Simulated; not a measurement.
Run report: HfO2, single-point calculation

HfO2 (slab, 6 atoms in the cell), computed with DFT, PBE, dispersion d3bj, plane waves, norm-conserving potentials, no spin polarisation.

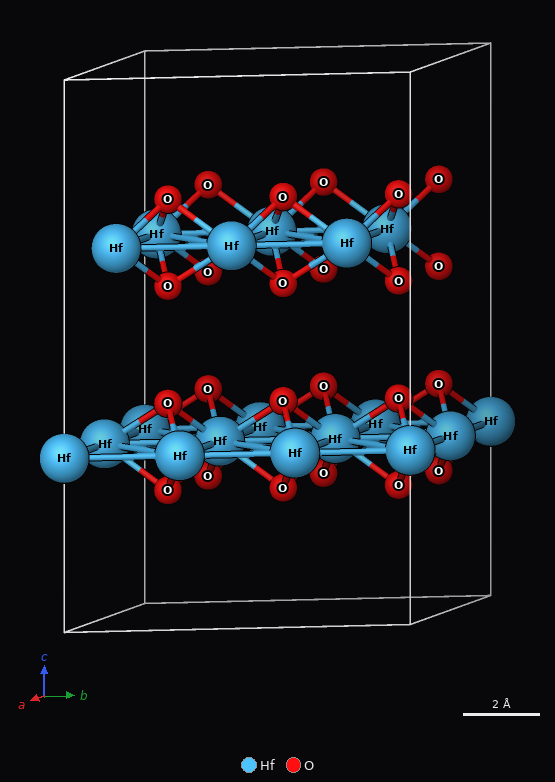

Figure 1. The structure as given in the input (ball-and-stick view of the 2 × 3 repeat of the cell, with the vacuum cut short, seen slightly off an axis).

**Input file**
```yaml
crystal:
  lattice:
    - [3.108789128, 0.0, 0.0]
    - [-1.554394564, 2.6922903599, 0.0]
    - [0.0, 0.0, 41.9251965952]
  atoms:
    - { symbol: Hf, position: [0.0, 0.0, 0.4347463196] }
    - { symbol: O, position: [0.3333333333, 0.6666666667, 0.4625085069] }
    - { symbol: O, position: [0.3333333333, 0.6666666667, 0.4069281371] }
    - { symbol: Hf, position: [0.6666666667, 0.3333333333, 0.5652536804] }
    - { symbol: O, position: [0.3333333333, 0.6666666667, 0.5930718629] }
    - { symbol: O, position: [0.3333333333, 0.6666666667, 0.5374914931] }
  periodic: [true, true, false]
kpoints:
  mp_grid: { grid: [12, 12, 1] }
hamiltonian:
  xc: pbe
  dispersion: d3bj
  pseudopotentials: { kind: nc, accuracy: standard }
scf:
  occupations: { method: gaussian, width: 0.02 }
output:
  forces: true
  eigenvalues: true
  stress: true
```

Command:
```bash
dft run input.yaml --threads 1 --pin off --max-ram 2560MiB --backend cpu --events-out ev --progress --plain --runs-dir out
```

**The program's output**
```
Engine: dft, x86_64-unknown-linux-gnu
Pseudopotentials: kind: nc
Pseudopotential: Hf, nc, valence charge 12, recommended cutoff 789.130201 eV (normal), Hf.nc.paw (PseudoDojo's, or run here from an input of PseudoDojo's; its table is named by hamiltonian.pseudopotentials.accuracy)
Pseudopotential: O, nc, valence charge 6, recommended cutoff 1142.878222 eV (normal), O.nc.paw (PseudoDojo's, or run here from an input of PseudoDojo's; its table is named by hamiltonian.pseudopotentials.accuracy)
Functional definition: PBE
  parameter kappa = 0.804
  parameter beta = 0.06672455060314922
  exchange = pbe_x(kappa = kappa, mu = beta*pi^2/3)
  correlation = pbe_c(beta = beta)
Crystal: 6 atoms, lattice volume = 350.904 Å³
Basis set: ecut = 1142.878222 eV, 30969 PW (Γ), exchange–correlation on 72×72×960 points (8 copies of the dense FFT grid, shifted against one another)
Bands: 30, of which v1, the nominal top of the filled ones, is band 24 counted from 1 (23 counted from 0)
Symmetry: 12 space group operations
Space group: P-3m1 (ITA 164), of the structure as read, at distance tolerance 7.1e-5 Å
k-points: 19 of 144
Non-local potential: Hf, projectors of the file, l = 0: 2, l = 1: 2, l = 2: 2, l = 3: 2
Non-local potential: O, projectors of the file, l = 0: 2, l = 1: 2, l = 2: 1
Initial density: superposition of atomic densities (neutral atoms: chi_scale 0, normalization atom)
Initial wavefunctions: pseudopotential atomic-orbital guess
Functional: x = pbe(κ = 0.804, μ = 0.2195149727645171), c = pbe(β = 0.06672455060314922)
SCF iter   1: F=—  HF=-4886.681270 eV  |F-HF|=—  |Δ(HF+E_count)|=         —  Δρ=8.71e-2  dr2=3.05e1  ethr=3.10e-3  ⟨swp⟩=12.7  Hψ=4490  notcnv=0
preconditioner: auto → Resta (q_TF=auto, 1.958 Å⁻¹)  ε∞=1.7  [insulator: Δε(μ)=5.368 eV  Ē_g=13.609 eV  σ=0.020 eV  W_gap=1.00  n_scr=26 (ndim 8)  ℏωp=11.2 eV  f_vac=0.734  D(μ)=0.00/eV (n_scr^D=0)  ε∞_Penn≈1.7  vacuum switching on, ρ_ref=1.3e-2 e/Å³]
SCF iter   2: F=—  HF=-4880.588453 eV  |F-HF|=—  |Δ(HF+E_count)|=    6.09e0  Δρ=6.06e-2  dr2=9.52e0  ethr=3.10e-3  ⟨swp⟩=7.2  Hψ=2458  notcnv=0  defer=35
SCF iter   3: F=—  HF=-4878.714585 eV  |F-HF|=—  |Δ(HF+E_count)|=    1.87e0  Δρ=1.41e-2  dr2=5.54e-1  ethr=3.10e-3  ⟨swp⟩=5.1  Hψ=1724  notcnv=0  defer=38
SCF iter   4: F=—  HF=-4878.657981 eV  |F-HF|=—  |Δ(HF+E_count)|=   5.66e-2  Δρ=4.67e-3  dr2=1.27e-1  ethr=1.15e-3  ⟨swp⟩=5.1  Hψ=1380  notcnv=0  defer=38
SCF iter   5: F=—  HF=-4878.637057 eV  |F-HF|=—  |Δ(HF+E_count)|=   2.09e-2  Δρ=2.26e-3  dr2=2.93e-2  ethr=2.64e-4  ⟨swp⟩=3.7  Hψ=1246  notcnv=0  defer=37
SCF iter   6: F=—  HF=-4878.632296 eV  |F-HF|=—  |Δ(HF+E_count)|=   4.76e-3  Δρ=1.33e-3  dr2=9.30e-3  ethr=6.10e-5  ⟨swp⟩=4.0  Hψ=1132  notcnv=0  defer=37
SCF iter   7: F=—  HF=-4878.632836 eV  |F-HF|=—  |Δ(HF+E_count)|=   5.40e-4  Δρ=1.26e-3  dr2=9.20e-3  ethr=1.94e-5  ⟨swp⟩=5.1  Hψ=1817  notcnv=0  defer=37
SCF iter   8: F=—  HF=-4878.630922 eV  |F-HF|=—  |Δ(HF+E_count)|=   1.91e-3  Δρ=5.81e-4  dr2=1.95e-3  ethr=1.92e-5  ⟨swp⟩=3.1  Hψ=883  notcnv=0  defer=37
SCF iter   9: F=—  HF=-4878.630522 eV  |F-HF|=—  |Δ(HF+E_count)|=   4.00e-4  Δρ=8.21e-5  dr2=3.64e-5  ethr=4.05e-6  ⟨swp⟩=4.0  Hψ=1328  notcnv=0  defer=37
SCF iter  10: F=—  HF=-4878.630426 eV  |F-HF|=—  |Δ(HF+E_count)|=   9.62e-5  Δρ=1.52e-5  dr2=3.69e-7  ethr=7.59e-8  ⟨swp⟩=3.9  Hψ=1424  notcnv=0  defer=37
SCF iter  11: F=-4878.630426 eV  HF=-4878.630426 eV  |F-HF|=6.00e-8  |Δ(HF+E_count)|=   1.57e-8  Δρ=6.31e-6  dr2=7.82e-8  ethr=2.08e-10  ⟨swp⟩=26.1  Hψ=5511  notcnv=0
SCF 1 converged in 11 iterations: F = -4878.630426 eV  dr2 = 7.82e-8
```

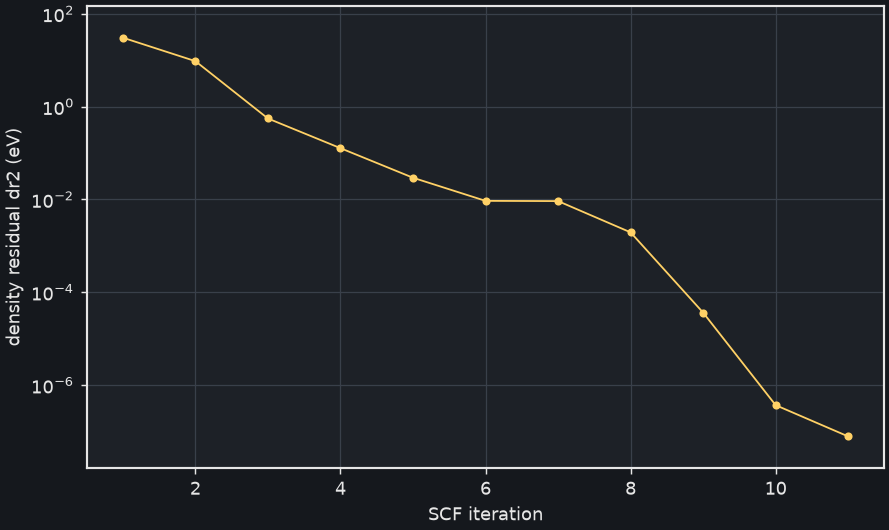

Figure 2. Convergence of the self-consistent field: density residual dr2 against the SCF iteration. The residual falls at every step.

```
SCF converged after 11 iterations
Free energy (F): -4878.630426 eV
Harris-Foulkes:  -4878.630426 eV  (|F-HF|=6.00e-8)
Internal energy: -4878.630426 eV  (E = F + TS)
E sigma→0 (E₀):  -4878.630426 eV
Fermi energy:    -7.123242 eV
--- Per-component energies (eV) ---
  E_band       = -1186.983496
  E_kinetic    = 1985.541255
  E_local      = -182106.129238  (includes V_loc(G=0)·N_el)
  E_nonlocal   = -125.600870
  E_hartree    = 90032.972609
  E_xc         = -1232.241380
  E_vxc        = -1006.752580  (∫ρ·V_xc dr)
  E_ewald      = 86567.657906
  E_disp       = -0.830708  (pairwise vdW)
  E_smearing   = -0.000000  (= −TS)
  E_closure    = 0.000000  (closes the sum)
  Σ components = -4878.630426   (vs F -4878.630426, Δ=0.00e0)
--- Forces (eV/Å), atoms counted from 1 ---
  atom   1  Hf     0.00000000    -0.00000000    -0.00057203
  atom   2  O      0.00000000    -0.00000000    -0.13719044
  atom   3  O      0.00000000    -0.00000000     0.14258737
  atom   4  Hf     0.00000000     0.00000000     0.00057203
  atom   5  O      0.00000000     0.00000000    -0.14258737
  atom   6  O     -0.00000000     0.00000000     0.13719044
  max |Σ_I F_I| component: 7.40e-17 eV/Å
--- 2D stress c σ (N/m, compression-positive) ---
       -1.614578       0.000000       0.000000
        0.000000      -1.614578       0.000000
        0.000000       0.000000       0.000000
  P = ½ c Tr σ = -1.6146 N/m
--- Band table (eV; the first three rows and the last of 19) ---
  k-point 0: bands = ["-69.3127", "-69.3127", "-38.0595", "-38.0591", "-37.6784", "-37.6784", "-37.6784", "-37.6784", "-25.9317", "-25.9067", "-23.9227", "-23.8834", "-12.7260", "-12.5033", "-11.3103", "-11.3103", "-11.3007", "-11.3007", "-9.9798", "-9.9798", "-9.9648", "-9.9648", "-8.6487", "-8.1984", "-4.7242", "-4.4813", "-2.8715", "-2.7897", "-2.1027", "-2.1027"]
  k-point 1: bands = ["-69.3088", "-69.3088", "-38.0436", "-38.0432", "-37.7509", "-37.7508", "-37.6919", "-37.6919", "-25.8421", "-25.8172", "-23.9587", "-23.9204", "-12.6124", "-12.3903", "-11.5072", "-11.4924", "-11.2094", "-11.1992", "-10.0957", "-10.0684", "-10.0580", "-10.0532", "-8.5717", "-8.1550", "-4.5698", "-4.4138", "-3.0491", "-2.8809", "-2.0631", "-2.0436"]
  k-point 2: bands = ["-69.2981", "-69.2981", "-37.9998", "-37.9994", "-37.9433", "-37.9432", "-37.7288", "-37.7288", "-25.6064", "-25.5816", "-24.0573", "-24.0217", "-12.3691", "-12.1851", "-11.8410", "-11.8109", "-10.9341", "-10.9217", "-10.3541", "-10.2970", "-10.2869", "-10.2813", "-8.4510", "-8.0925", "-4.8423", "-4.8010", "-2.4612", "-2.2180", "-2.0469", "-1.9272"]
  k-point 18: bands = ["-69.2467", "-69.2467", "-38.4743", "-38.4742", "-38.2322", "-38.2322", "-37.7834", "-37.7834", "-24.5900", "-24.5619", "-24.5019", "-24.4834", "-12.5279", "-12.5279", "-11.5612", "-11.5612", "-11.0756", "-10.8884", "-10.8102", "-10.8102", "-9.6760", "-9.6760", "-8.5761", "-8.3168", "-6.0927", "-6.0927", "-3.1739", "-3.1739", "-0.5960", "-0.5581"]
```

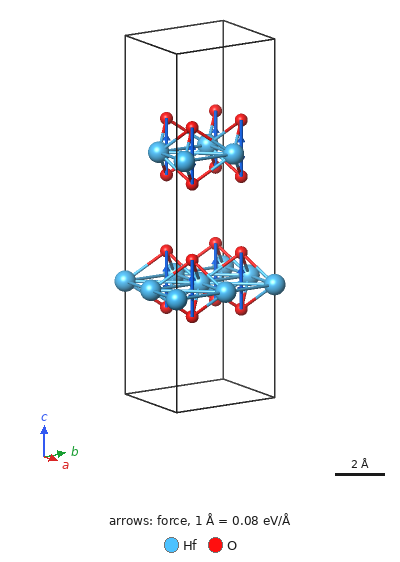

Figure 3. Forces on the atoms as blue arrows (ball-and-stick view of the 2 × 2 repeat of the cell, with the vacuum cut short, seen slightly off an axis). The largest act on all 4 O atoms (0.14 eV/Å). Atoms are counted from 1 in the order of the input and aren't labelled in the picture. The geometry is not a stationary point of this energy.

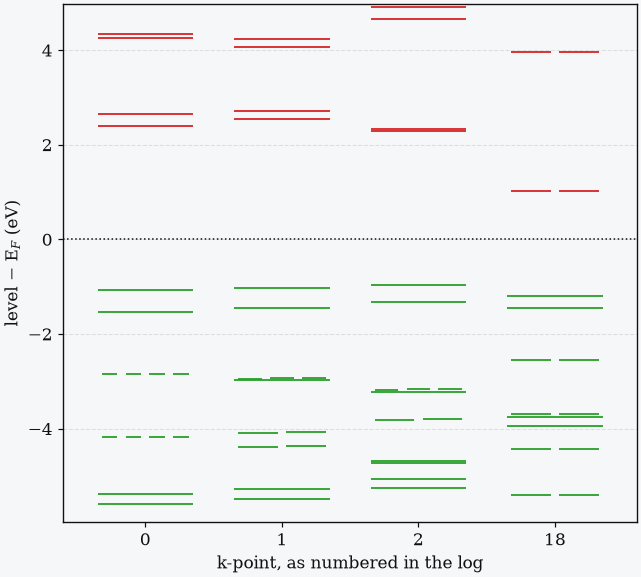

Figure 4. Kohn–Sham levels near the Fermi level (dotted) at the few k-points that the log prints; levels within 0.02 eV of each other stand side by side. Among these points the highest filled and lowest empty levels are 2.00 eV apart; the gap on the full mesh, 1.89 eV, has an edge at a point that isn't printed.

**Summary**

```json
{"quantity": "outcome", "value": "converged"}
{"quantity": "electrons treated", "value": "48"}
{"quantity": "free energy", "value": "−4878.6304 eV"}
{"quantity": "Fermi energy", "value": "−7.123 eV"}
{"quantity": "gap on the k-point mesh", "value": "1.89 eV"}
{"quantity": "largest force (length of the vector)", "value": "0.143 eV/Å"}
{"quantity": "hardware", "value": "1 thread of Intel Xeon (Granite Rapids), 32 GiB of memory available, shared host"}
{"quantity": "wall time", "value": "40 s"}
{"quantity": "peak memory", "value": "1.4 GiB"}
```

**Remarks**

Settings chosen away from the usual ones: hamiltonian.pseudopotentials set to {"kind": "nc", "accuracy": "standard"}; basis.ecutwfc removed. Spin–orbit coupling is left out, which matters for Hf.
